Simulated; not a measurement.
# TiS2 monolayer (1T): modes against uniaxial strain along the armchair direction, normal to a, with the width clamped, part 2 of 2

Aim: how do the optical modes of TiS2 monolayer (1T) shift and split under this strain?

DFT LDA, scalar-relativistic, plane waves, PAW; PAW set soft_1.

So far. Step 3 (Tight relaxation): The largest force component left is 0.0062 meV/Å, within the tolerances set.

## 4. Zone-centre response at rest

Phonons follow from the second derivative of the energy, found here by linear response.

The modes at rest are the reference of the series.

Contents of input.yaml:

```yaml
crystal:
  lattice:
    - [3.3200996716, 0.0, 0.0]
    - [-1.6600498358, 2.8752906586, 0.0]
    - [0.0, 0.0, 29.504]
  atoms:
    - { symbol: Ti, position: [0.0, 0.0, 0.3389370933] }
    - { symbol: S, position: [0.3333333333, 0.6666666667, 0.3869074204] }
    - { symbol: S, position: [0.6666666667, 0.3333333333, 0.2909667662] }
  periodic: [true, true, false]
kpoints:
  mp_grid: { grid: [15, 15, 1] }
hamiltonian:
  xc: lda
  pseudopotentials: { kind: paw, paw: { folder: soft_1 }, xc_functional: pbe }
scf:
  occupations: { method: methfessel_paxton, width: 0.2 }
output:
  eigenvalues: true
phonons:
  method: dfpt
```

Launch:

```
$ dft run input.yaml --threads 4 --pin off --max-ram 16384MiB --backend cpu --events-out ev --progress --plain --runs-dir out
```

Numbers of over 12 decimals in the logs are rounded to 6 here.

The log of the run:

```text
Warning: crystal.symmetry: narrowed to the stabiliser of the run's FFT grids — unitary ops 12 → 6. A phonons.method: dfpt run fills in the rows of the dynamical matrix that it does not solve by its symmetry operations, which is exact only for operations that map its FFT grids onto themselves: filled in by any other, the frequencies could depend on the order in which like atoms are typed, or, by more than the grids' own error, on where the crystal sits among the grids' points. Excluded: 6 operations. The run can therefore solve more perturbations, solve them on more k-points, or both, and cost more. [rest of the remark cut]
[...]
Crystal: 3 atoms, lattice volume = 281.653 Å³
Basis set: ecut = 420 eV, 5583 PW (Γ), exchange–correlation on 48×48×400 points (8 copies of the dense FFT grid, shifted against one another)
Bands: 16, of which v1, the nominal top of the filled ones, is band 12 counted from 1 (11 counted from 0)
Symmetry: 12 space group operations
k-points: 64 of 225 (irreducible under 2 space group operations, time reversal used)
[...]
SCF iter   1: F=—  HF=-4194.246704 eV  |F-HF|=—  |Δ(HF+E_count)|=         —  Δρ=2.96e-2  dr2=3.15e0  ethr=3.10e-3  ⟨swp⟩=15.9  Hψ=10573  notcnv=0
[...]
SCF iter  12: F=-4193.312176 eV  HF=-4193.312176 eV  |F-HF|=3.91e-11  |Δ(HF+E_count)|=  8.19e-11  S|Δr|=    0.00e0  Δρ=8.53e-9  dr2=2.35e-13  ethr=1.00e-12  ⟨swp⟩=12.8  Hψ=9758  notcnv=0
SCF 1 converged in 12 iterations: F = -4193.312176 eV  dr2 = 2.35e-13
[...]
DFPT response loops at Γ: preconditioner auto → none (partly filled bands, converged f_vac=0.771); β = 0.50; Broyden in place of MSR1
SCF converged after 12 iterations
[...]
Free energy (F): -4193.312176 eV
[...]
Internal energy: -4193.313910 eV  (E = F + TS)
E sigma→0 (E₀):  -4193.312609 eV
Entropy (-TS):   0.001734 eV (0.578 meV/atom)
Fermi energy:    -5.946909 eV
Step filling:    the computed levels leave a gap of 0.0000 eV = 0.0 smearing widths at the electron count; against every level under it full and every level over it empty, smearing changes F+E_penalty+E_count by -0.091 meV and its σ→0 estimate by -0.525 meV
[...]
--- Band table (eV; the first three rows and the last of 64) ---
  k-point 0: bands = [... 8 lower, -8.6675, -7.4667, -5.6720, -5.6720, -5.4209, -5.4209, -4.8473, -1.9603]
  k-point 1: bands = [... 8 lower, -8.6460, -7.2860, -6.2736, -6.0574, -5.2334, -5.0462, -4.7009, -2.1941]
  k-point 2: bands = [... 8 lower, -8.5913, -7.2119, -6.9984, -6.5025, -5.2678, -4.6410, -4.4287, -2.6172]
  k-point 63: bands = [... 8 lower, -8.9744, -8.8370, -8.5687, -7.6278, -4.9178, -4.3540, -3.9445, -2.9196]
--- Phonons (Γ-DFPT): 6 representative perturbations + reference, on 64 of 225 k-points (Σ response iterations 31) ---
  ASR residual: 7.394e-5 → 0.000e0 eV/Å²; symmetrization residual: 2.651e-5 eV/Å²
  The last average, over the group as it would stand without the narrowing to the FFT grids, took up to 1.114e-6 eV/Å² of the zone centre's force constants
  ASR residual per site (eV/Å²): 7.39e-5 3.67e-5 3.73e-5
  Γ frequencies (cm⁻¹): 0.00 0.00 0.00 179.04 179.04 246.38 246.38 333.17 389.23
  non-analytic LO–TO correction: not included (Born effective charges unavailable; polar crystals: no LO–TO splitting at Γ)
```

Run time: 67 s. Hardware: 4 threads of Arm Neoverse V1, shared host; peak memory 1.3 GiB; 4.3 min of CPU time.

This step gave:

```
sum-rule residual before enforcement                    : 7.39e-5 eV/Å²
point group                                             : -3m
highest optical mode at the zone centre (no LO-TO term) : 389.2 cm⁻¹
lowest optical zone-centre mode                         : 179.0 cm⁻¹
```

Patterns of degenerate modes are one choice out of their space. The modes at Γ (shares of kinetic energy by element, %):

```csv
mode,frequency (cm⁻¹),symmetry,Ti %,S %
1,0.0,acoustic,43,57
2,0.0,acoustic,43,57
3,0.0,acoustic,43,57
4,179.0,Eu,57,43
5,179.0,Eu,57,43
6,246.4,Eg,0,100
7,246.4,Eg,0,100
8,333.2,A1g,0,100
9,389.2,A2u,57,43
```

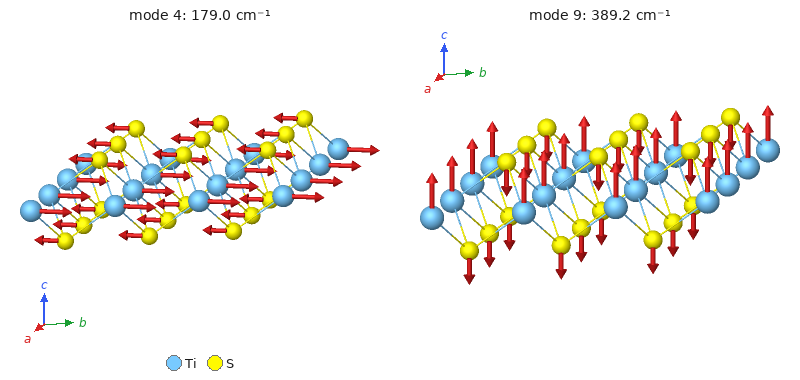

Displacement patterns of modes 4 and 9 at Γ; arrows are exaggerated. 3×3×1 cells are drawn. Some periodic images of atoms are drawn too.

Before it was imposed, the acoustic sum rule was missed by 7.4e-5 eV/Å². Small misses are needed for a sound result but don't prove that mesh and cutoff are converged. The lowest optical mode is real, 179 cm⁻¹.

## 5. Relaxation of a member: uniaxial strain of +5 % along the armchair direction, normal to a, with the width clamped

The cell takes a uniaxial strain of +5 % along the armchair direction, normal to a, with the width clamped. The cell is held, and the atoms relax in it.

input.yaml, the sections that differ from step 4:

```yaml
crystal:
  lattice:
    - [3.3200996716, 0.0, 0.0]
    - [-1.6600498358, 3.0190551916, 0.0]
    - [0.0, 0.0, 29.504]
  atoms:
    - { symbol: Ti, position: [0.0, 0.0, 0.3389370933] }
    - { symbol: S, position: [0.3308985191, 0.6617970381, 0.3859355638] }
    - { symbol: S, position: [0.6691014809, 0.3382029619, 0.2919386228] }
  periodic: [true, true, false]
output:
  forces: true
  stress: true
  eigenvalues: true
relax:
  adjacent_minimum: "off"
  f_tol: 0.001
  max_steps: 60
# kpoints, hamiltonian, scf: as in step 4
# phonons: removed
```

The log of the run:

```text
[...]
--- Relaxed structure (4 steps of the walk, 4 accepted, 0 SCFs on fresh bases) ---
  F+E_penalty+E_count = -4193.25436220 eV   max|allowed force component| = 1.662e-5 eV/Å
  cell:  # Å, volume = 295.7352 Å³
    - [3.3200996716, 0.0, 0.0]
    - [-1.6600498358, 3.0190551916, 0.0]
    - [0.0, 0.0, 29.504]
  atoms:
    - { symbol: Ti, position: [0, 0.0, 0.338937] }
    - { symbol: S, position: [0.330451, 0.660902, 0.385695] }
    - { symbol: S, position: [0.669549, 0.339098, 0.292179] }
[key lines of the parts left out:]
SCF converged after 5 iterations
Free energy (F): -4193.254362 eV
Fermi energy:    -5.951630 eV
P = ½ c Tr σ = -2.2141 N/m
```

Run time: 23 s. Hardware: 4 threads; peak memory 0.67 GiB.

The steps of the relaxation:

```csv
step,energy less that of the first step (eV),largest force component (eV/Å)
1,0.0000,0.0862
2,-0.0006,0.0138
3,-0.0007,0.0027
4,-0.0007,0.0000
```

The run keeps the 4 symmetry operations that it works with, so distortions that break them were not tested.

Final coordinates:

```xyz
3
Lattice="3.3201 0.0000 0.0000 -1.6600 3.0191 0.0000 0.0000 0.0000 29.5040" Properties=species:S:1:pos:R:3
Ti    0.0000    0.0000   10.0000
S     0.0000    1.9953   11.3795
S     1.6600    1.0238    8.6205
```

Numbers from this step:

- area per atom: 3.341 Å²

The largest force component left is 0.017 meV/Å.

## 6. Zone-centre modes of the member: uniaxial strain of +5 % along the armchair direction, normal to a, with the width clamped

The zone-centre modes follow for uniaxial strain of +5 % along the armchair direction, normal to a, with the width clamped.

input.yaml, the sections that differ from step 5:

```yaml
crystal:
  lattice:
    - [3.3200996716, 0.0, 0.0]
    - [-1.6600498358, 3.0190551916, 0.0]
    - [0.0, 0.0, 29.504]
  atoms:
    - { symbol: Ti, position: [0.0, 0.0, 0.3389370933] }
    - { symbol: S, position: [0.3304511143, 0.6609022286, 0.3856949231] }
    - { symbol: S, position: [0.6695488857, 0.3390977714, 0.2921792635] }
  periodic: [true, true, false]
output:
  eigenvalues: true
phonons:
  method: dfpt
# kpoints, hamiltonian, scf: as in step 5
# relax: removed
```

The log of the run:

```text
[...]
Crystal: 3 atoms, lattice volume = 295.735 Å³
Basis set: ecut = 420 eV, 5813 PW (Γ), exchange–correlation on 48×48×400 points (8 copies of the dense FFT grid, shifted against one another)
Bands: 16, of which v1, the nominal top of the filled ones, is band 12 counted from 1 (11 counted from 0)
Symmetry: 4 space group operations
k-points: 64 of 225 (irreducible under 2 space group operations, time reversal used)
[...]
SCF iter   1: F=—  HF=-4194.223779 eV  |F-HF|=—  |Δ(HF+E_count)|=         —  Δρ=3.06e-2  dr2=3.51e0  ethr=3.10e-3  ⟨swp⟩=15.0  Hψ=10249  notcnv=0
[...]
SCF iter  12: F=-4193.254325 eV  HF=-4193.254325 eV  |F-HF|=2.36e-11  |Δ(HF+E_count)|=  2.31e-10  S|Δr|=    0.00e0  Δρ=1.26e-8  dr2=9.10e-13  ethr=1.00e-12  ⟨swp⟩=8.0  Hψ=5586  notcnv=0
SCF 1 converged in 12 iterations: F = -4193.254325 eV  dr2 = 9.10e-13
[...]
SCF converged after 12 iterations
[...]
Free energy (F): -4193.254325 eV
[...]
Internal energy: -4193.257709 eV  (E = F + TS)
E sigma→0 (E₀):  -4193.255171 eV
Entropy (-TS):   0.003384 eV (1.128 meV/atom)
Fermi energy:    -5.951662 eV
[...]
--- Band table (eV; the first three rows and the last of 64) ---
  k-point 0: bands = [... 8 lower, -8.7544, -7.3314, -6.1071, -5.7687, -5.7268, -5.4834, -4.8390, -2.2088]
  k-point 1: bands = [... 8 lower, -8.7316, -7.2064, -6.6405, -6.0882, -5.5256, -5.1700, -4.7300, -2.4446]
  k-point 2: bands = [... 8 lower, -8.6705, -7.4987, -6.9744, -6.4797, -5.4951, -4.8065, -4.4984, -2.8726]
  k-point 63: bands = [... 8 lower, -8.9666, -8.7756, -8.6363, -7.6234, -5.1215, -4.5615, -4.1190, -3.1432]
[...]
ASR residual: 6.422e-5 → 0.000e0 eV/Å²; symmetrization residual: 1.113e-5 eV/Å²
[...]
ASR residual per site (eV/Å²): 6.42e-5 2.24e-5 2.40e-5
  Γ frequencies (cm⁻¹): 0.00 0.00 0.00 146.84 147.47 241.46 248.29 324.60 367.97
[...]
```

Elapsed: 95 s, on 4 threads; peak memory 1.3 GiB.

This step gave:

```yaml
sum_rule_residual_before_enforcement: 6.42e-5 eV/Å²
point_group: 2/m
highest_optical_mode_at_the_zone_centre_no_lo_to_term: 368.0 cm⁻¹
lowest_optical_zone_centre_mode: 146.8 cm⁻¹
```

Patterns of degenerate modes are one choice out of their space. Modes at Γ, with each element's share of the kinetic energy:

| mode | frequency (cm⁻¹) | symmetry | Ti % | S % |
| --- | --- | --- | --- | --- |
| 1 | 0.0 | acoustic | 43 | 57 |
| 2 | 0.0 | acoustic | 43 | 57 |
| 3 | 0.0 | acoustic | 43 | 57 |
| 4 | 146.8 | Au | 57 | 43 |
| 5 | 147.5 | Bu | 57 | 43 |
| 6 | 241.5 | Ag | 0 | 100 |
| 7 | 248.3 | Bg | 0 | 100 |
| 8 | 324.6 | Ag | 0 | 100 |
| 9 | 368.0 | Bu | 57 | 43 |

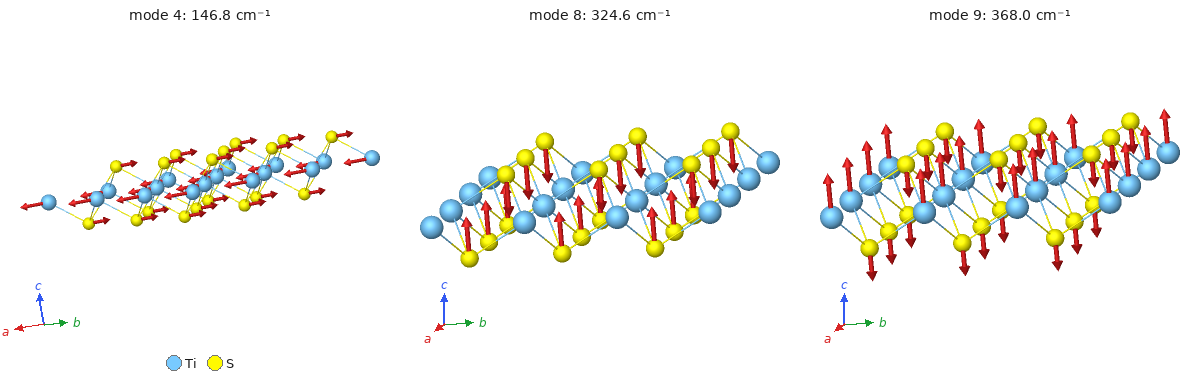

Displacement patterns of modes 4, 8 and 9 at Γ; arrows are exaggerated. 3×3×1 cells are drawn. Some periodic images of atoms are drawn too.

The lowest optical mode is real, 147 cm⁻¹, and the highest lies at 368.0 cm⁻¹.

For the highest optical mode at the zone centre (no LO-TO term), step 4 gave 389 cm⁻¹; this run, with strain 5 %, gives 368 cm⁻¹ (-5 %).

## 7. A member of the series: uniaxial strain of -3 % along the armchair direction, normal to a, with the width clamped

The cell takes a uniaxial strain of -3 % along the armchair direction, normal to a, with the width clamped. The cell is held, and the atoms relax in it.

input.yaml, the sections that differ from step 6:

```yaml
crystal:
  lattice:
    - [3.3200996716, 0.0, 0.0]
    - [-1.6600498358, 2.7890319389, 0.0]
    - [0.0, 0.0, 29.504]
  atoms:
    - { symbol: Ti, position: [0.0, 0.0, 0.3389370933] }
    - { symbol: S, position: [0.3349165502, 0.6698331004, 0.3874263505] }
    - { symbol: S, position: [0.6650834498, 0.3301668996, 0.2904478361] }
  periodic: [true, true, false]
output:
  forces: true
  stress: true
  eigenvalues: true
relax:
  adjacent_minimum: "off"
  f_tol: 0.001
  max_steps: 60
# kpoints, hamiltonian, scf: as in step 6
# phonons: removed
```

The log of the run:

```text
[...]
Crystal: 3 atoms, lattice volume = 273.203 Å³
Basis set: ecut = 420 eV, 5435 PW (Γ)
Bands: 16, of which v1, the nominal top of the filled ones, is band 12 counted from 1 (11 counted from 0)
Symmetry: 4 space group operations
[...]
k-points: 64 of 225
[...]
--- Relaxed structure (4 steps of the walk, 4 accepted, 0 SCFs on fresh bases) ---
  F+E_penalty+E_count = -4193.29002313 eV   max|allowed force component| = 8.870e-6 eV/Å
  cell:  # Å, volume = 273.2030 Å³
    - [3.3200996716, 0.0, 0.0]
    - [-1.6600498358, 2.7890319389, 0.0]
    - [0.0, 0.0, 29.504]
  atoms:
    - { symbol: Ti, position: [0, 0, 0.338937] }
    - { symbol: S, position: [0.335814, 0.671628, 0.387694] }
    - { symbol: S, position: [0.664186, 0.328372, 0.290181] }
[key lines of the parts left out:]
SCF converged after 5 iterations
Free energy (F): -4193.290023 eV
Fermi energy:    -5.917605 eV
P = ½ c Tr σ = 1.4854 N/m
```

Elapsed: 22 s, on 4 threads; peak memory 0.65 GiB.

Relaxation path:

| step | energy less that of the first step (eV) | largest force component (eV/Å) |
| --- | --- | --- |
| 1 | 0.0000 | 0.1081 |
| 2 | -0.0010 | 0.0152 |
| 3 | -0.0010 | 0.0050 |
| 4 | -0.0010 | 0.0000 |

The run keeps the 4 symmetry operations that it works with, so distortions that break them were not tested.

The relaxed structure:

```cif
data_structure
_symmetry_space_group_name_H-M 'P 1'
_symmetry_Int_Tables_number 1
_cell_length_a 3.3201
_cell_length_b 3.2457
_cell_length_c 29.5040
_cell_angle_alpha 90.000
_cell_angle_beta 90.000
_cell_angle_gamma 120.761
_cell_volume 273.20
loop_
_atom_site_label
_atom_site_type_symbol
_atom_site_fract_x
_atom_site_fract_y
_atom_site_fract_z
_atom_site_occupancy
Ti1 Ti 0.00000 0.00000 0.33894 1
S2 S 0.33581 0.67163 0.38769 1
S3 S 0.66419 0.32837 0.29018 1
```

This step gave:

```yaml
area_per_atom: 3.087 Å²
```

The largest force component left is 0.0089 meV/Å.

## 8. Zone-centre modes of the member: uniaxial strain of -3 % along the armchair direction, normal to a, with the width clamped

The zone-centre modes follow for uniaxial strain of -3 % along the armchair direction, normal to a, with the width clamped.

input.yaml, the sections that differ from step 7:

```yaml
crystal:
  lattice:
    - [3.3200996716, 0.0, 0.0]
    - [-1.6600498358, 2.7890319389, 0.0]
    - [0.0, 0.0, 29.504]
  atoms:
    - { symbol: Ti, position: [0.0, 0.0, 0.3389370933] }
    - { symbol: S, position: [0.3358140901, 0.6716281802, 0.387693561] }
    - { symbol: S, position: [0.6641859099, 0.3283718198, 0.2901806256] }
  periodic: [true, true, false]
output:
  eigenvalues: true
phonons:
  method: dfpt
# kpoints, hamiltonian, scf: as in step 7
# relax: removed
```

The log of the run:

```text
[...]
Crystal: 3 atoms, lattice volume = 273.203 Å³
Basis set: ecut = 420 eV, 5435 PW (Γ), exchange–correlation on 48×48×400 points (8 copies of the dense FFT grid, shifted against one another)
Bands: 16, of which v1, the nominal top of the filled ones, is band 12 counted from 1 (11 counted from 0)
Symmetry: 4 space group operations
[...]
k-point 2: bands = [... 8 lower, -8.5272, -7.0664, -6.9467, -6.5104, -5.1293, -4.5387, -4.3973, -2.4658]
  k-point 63: bands = [... 8 lower, -9.0344, -8.8151, -8.5318, -7.6310, -4.7817, -4.2358, -3.8275, -2.7879]
[...]
ASR residual: 2.363e-5 → 0.000e0 eV/Å²; symmetrization residual: 5.975e-6 eV/Å²
[...]
ASR residual per site (eV/Å²): 1.44e-5 2.36e-5 1.24e-5
  Γ frequencies (cm⁻¹): 0.00 0.00 0.00 162.47 180.36 243.97 245.80 337.63 400.65
[...]
[key lines of the parts left out:]
SCF converged after 12 iterations
Free energy (F): -4193.289990 eV
Fermi energy:    -5.917647 eV
```

Elapsed: 85 s, on 4 threads; peak memory 1.2 GiB; 5.4 min of CPU time.

This step gave:

- sum-rule residual before enforcement: 2.36e-5 eV/Å²
- highest optical mode at the zone centre (no LO-TO term): 400.6 cm⁻¹
- lowest optical zone-centre mode: 162.5 cm⁻¹

Patterns of degenerate modes are one choice out of their space. The modes at Γ (shares of kinetic energy by element, %):

```
mode  frequency (cm⁻¹)  symmetry  Ti %  S %
   1               0.0  acoustic    43   57
   2               0.0  acoustic    43   57
   3               0.0  acoustic    43   57
   4             162.5        Bu    57   43
   5             180.4        Au    57   43
   6             244.0        Bg     0  100
   7             245.8        Ag     0  100
   8             337.6        Ag     0  100
   9             400.6        Bu    57   43
```

The lowest optical mode is real, 162 cm⁻¹, and the highest lies at 400.6 cm⁻¹.

For the highest optical mode at the zone centre (no LO-TO term), step 4 gave 389 cm⁻¹; this run, with strain -3 %, gives 401 cm⁻¹ (+3 %).

## 9. All members side by side

The members are set side by side, also those not shown above.

Energies are extrapolated to zero smearing, and E0 is that at rest; the cell is clamped and the atoms are relaxed; all runs use 15×15×1 k points and Methfessel-Paxton smearing of 0.2 eV. State of the crystal along the series:

```csv
strain (%),E - E0 (meV/atom)
-3,7.486
-2,3.371
-1,0.8784
0,0
1,0.7592
2,3.157
3,7.091
4,12.44
5,19.15
```

Optical modes are counted from below at rest and tracked from member to member by their patterns, and modes that stay within 0.3 cm⁻¹ of each other stand once; labels, where given, are those at rest, then, where named, those of the strained cell; the cell is clamped and the atoms are relaxed; all runs use 15×15×1 k points and Methfessel-Paxton smearing of 0.2 eV. Optical modes along the series:

| strain (%) | optical mode 1 Eu to Au single part (cm⁻¹) | optical mode 2 Eu to Bu single part (cm⁻¹) | optical mode 3 Eg to Ag single part (cm⁻¹) | optical mode 4 Eg to Bg single part (cm⁻¹) | optical mode 5 A1g to Ag (cm⁻¹) | optical mode 6 A2u to Bu (cm⁻¹) |
| --- | --- | --- | --- | --- | --- | --- |
| -3 | 180.4 | 162.5 | 245.8 | 244 | 337.6 | 400.6 |
| -2 | 180 | 166.1 | 246.3 | 244.8 | 335.4 | 397 |
| -1 | 179.5 | 172.3 | 246.5 | 245.6 | 333.9 | 393.2 |
| 0 | 179 | 179 | 246.4 | 246.4 | 333.2 | 389.2 |
| 1 | 177.9 | 182.7 | 245.8 | 246.9 | 332.6 | 385 |
| 2 | 173.6 | 179 | 245 | 247.3 | 331 | 380.7 |
| 3 | 165.8 | 168.7 | 243.9 | 247.6 | 328.7 | 376.5 |
| 4 | 156.6 | 156.8 | 242.8 | 248 | 326.6 | 372.2 |
| 5 | 146.8 | 147.5 | 241.5 | 248.3 | 324.6 | 368 |

Value and slope at zero strain of a cubic (a lower polynomial where under five rows exist) through the rows within 2 % of rest. Slopes at rest:

| mode | frequency (cm⁻¹) | shift per percent of strain (cm⁻¹) |
| --- | --- | --- |
| optical mode 1 Eu to Au single part | 179.2 | -0.56 |
| optical mode 2 Eu to Bu single part | 179.1 | 5.84 |
| optical mode 3 Eg to Ag single part | 246.4 | -0.35 |
| optical mode 4 Eg to Bg single part | 246.4 | 0.67 |
| optical mode 5 A1g to Ag | 333.2 | -0.55 |
| optical mode 6 A2u to Bu | 389.2 | -4.12 |

## 10. What came out

| Property | Result |
| --- | --- |
| members | 9 |
| highest optical mode at the zone centre (no LO-TO term), at rest | 389.2 cm⁻¹ |
| optical mode 3 Eg to Ag single part, shift per percent | -0.35 cm⁻¹ |
| optical mode 4 Eg to Bg single part, shift per percent | 0.67 cm⁻¹ |
| optical mode 5 A1g to Ag, shift per percent | -0.55 cm⁻¹ |
| optical mode 6 A2u to Bu, shift per percent | -4.12 cm⁻¹ |

In words: The strain lowers the symmetry: the level at 246.4 cm⁻¹ splits, into 241.5 and 248.3 cm⁻¹ at +5 %. Within 2 % of rest several modes bend away from a straight line, so single slopes hold only near rest. The width is clamped, so the contraction across the strain that a free sheet shows is left out. These are harmonic frequencies at zero temperature: anharmonic shifts, linewidths and thermal expansion are left out. With no gap, or one that is small against the smearing, the frequencies hang on the k mesh and the smearing, most of all near Kohn anomalies. A semilocal functional can close a gap that the real compound would have, so the metallic treatment may be an artefact of the level. The starting cell was built on a prototype and not taken from a measurement. The PAW files were made for PBE; the program adapts parts of them to the functional of the run, but their partial waves stay those of PBE, an approximation that was not tested in this session. Only the zone centre was solved, so an instability at another wavevector cannot show here.

[Logs are printed without paths, hosts, clocks, repeated set-up lines and the standing remarks that a program may print on its own settings, such as how far it seeks lower states.]

[Hosts, paths, dates, database ids (printed as entryN), source tags and the programs' standing remarks are cut or masked in the printed files.]
